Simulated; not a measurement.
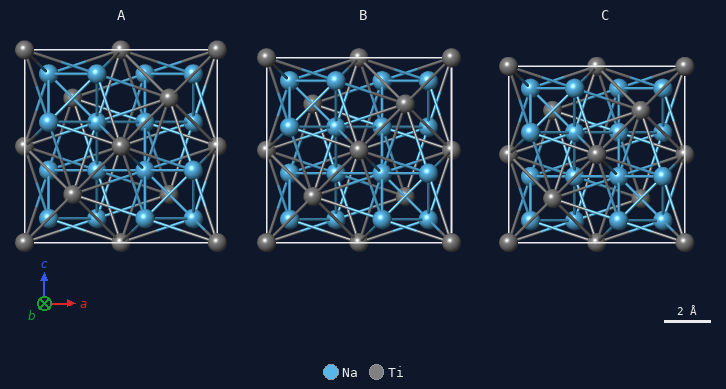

3 geometries from one relaxation of crystalline Na2Ti (built on the cubic Laves (C15)_227 type) (coarse preliminary run), in shuffled order. A ball-and-stick model of the conventional cell (4 times the calculation's cell), seen along the b axis. Lengths and directions refer to the drawn axes.

Case: cubic Laves (C15) type (Fd-3m, No. 227).

These are results of DFT PBE, scalar-relativistic, plane waves, PAW, not measurements. Set-up: plane-wave cutoff 420 eV; k-point mesh 4 × 4 × 4; occupations gaussian; smearing width 0.1 eV; no spin polarisation; cell and atoms relaxed; force threshold 0.04 eV/Å; at most 70 steps.

Put them in the order of the run, from the start to the converged end.

Answer. C, B, A. They are steps 0, 1, 6, at +165 meV per atom, +33.6 meV per atom relative to the last. No atom moves by more than 0.005 Å relative to the cell. The volume changes by +30.7 %, with a = b = c 7.672 → 8.387 Å (+9.3 %). Near-neighbour distances that change, for instance: Ti–Ti 3.322 → 3.632 Å, Na–Ti 3.181 → 3.477 Å, Na–Na 2.712 → 2.965 Å. The space group stays Fd-3m (No. 227). Over 4 accepted moves (6 points after the start) the energy falls by 165 meV per atom. All forces vanish by symmetry, so only the cell relaxes. The pressure goes from 11.34 to 0.07 GPa. At 2 points the geometry stayed and the basis and grid were re-selected for the new cell (energy shift of 3.0 meV per atom at most each time). Cost: 9.4 s on 1 thread of Intel(R) Xeon(R) 6975P-C (Granite Rapids), with other jobs on the host, peak memory 0.46 GiB.
